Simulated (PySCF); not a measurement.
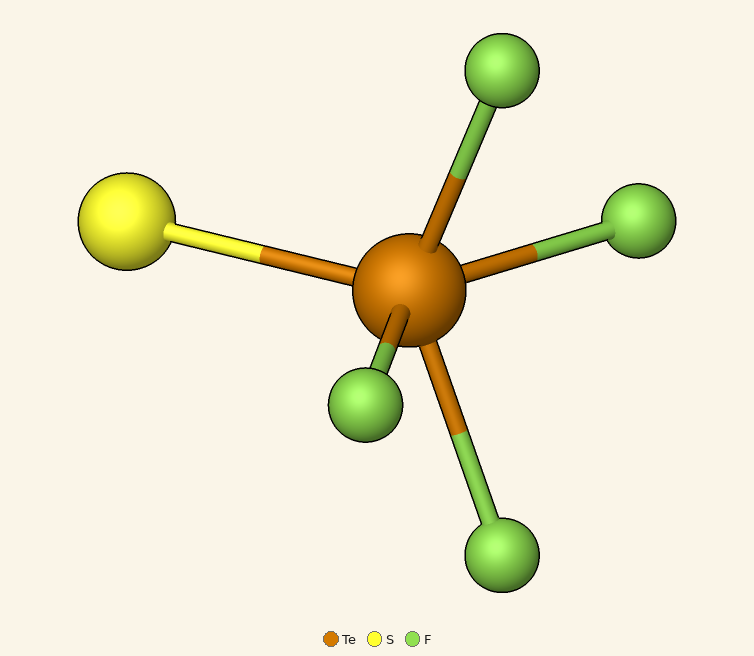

Harmonic vibrations computed with RKS-based PBE0, Te def2-SVP with ECP28, S def2-SVP, F def2-SVP; scalar-relativistic core potentials; density fitting (PySCF 2.14.0) at a stationary point of the same level.

### How many imaginary frequencies does it have?

A first-order saddle point: one imaginary frequency, 80i cm⁻¹.

### List the wavenumbers.

12 modes: 80i, 161, 161, 267, 291, 291, 332, 487, 614, 658, 683, 683 cm⁻¹.

This isn't the lowest structure that the search found: a singlet minimum of C2v symmetry lies 8 kJ/mol lower at the level of the geometry.

Cost: one of the runs behind this, made with PySCF (6 atoms in its input), took 33 s (wall time) on 4 threads (processor not recorded).
